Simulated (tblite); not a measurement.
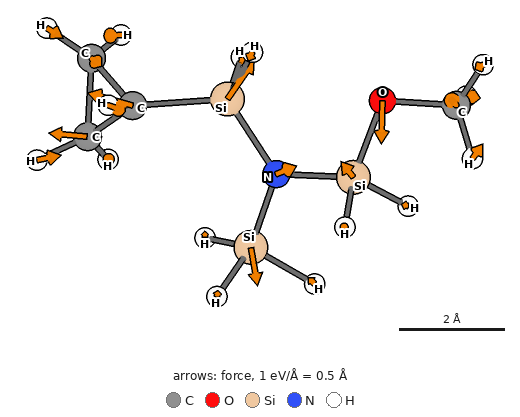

Starting geometry of C4H15NOSi3 with the computed forces as orange arrows. Style: ball-and-stick. Shown from a free direction.

Level of theory: GFN2-xTB geometry optimisation, gas phase (tblite). 

Question: Is this structure relaxed? If not, where do the atoms go?

Answer: It isn't relaxed: the largest force vector, on a C atom, is 1.94 eV/Å. The final displacements have little in common with the starting forces (cosine between the two patterns 0.19). The energy falls by 101.6 kJ/mol in 248 geometry steps. The atom that moves furthest after the best rigid fit is an H atom (1.66 Å). Largest moves by element: H 1.66 Å, C 0.97 Å, O 0.80 Å, Si 0.73 Å, N 0.33 Å. Among the contacts that change: O–Si 1.686 → 1.618 Å, C–H 1.131 → 1.083 Å, C–Si 1.832 → 1.876 Å, N–Si 1.757 → 1.724 Å. Bond angles that change, for instance: C–O–Si 104.8° → 125.7°, O–Si–N 116.2° → 101.2°, N–Si–C 119.0° → 108.2°. Among other motions, torsion angles change about C–Si by about 40°, N–Si by about 40°, O–Si by about 35°.

The GFN2-xTB geometry optimisation behind this (24 atoms in its input) took 5.3 s on one thread of Arm Neoverse N1, with a peak memory of 0.19 GiB. The host was shared, so the time is rough.
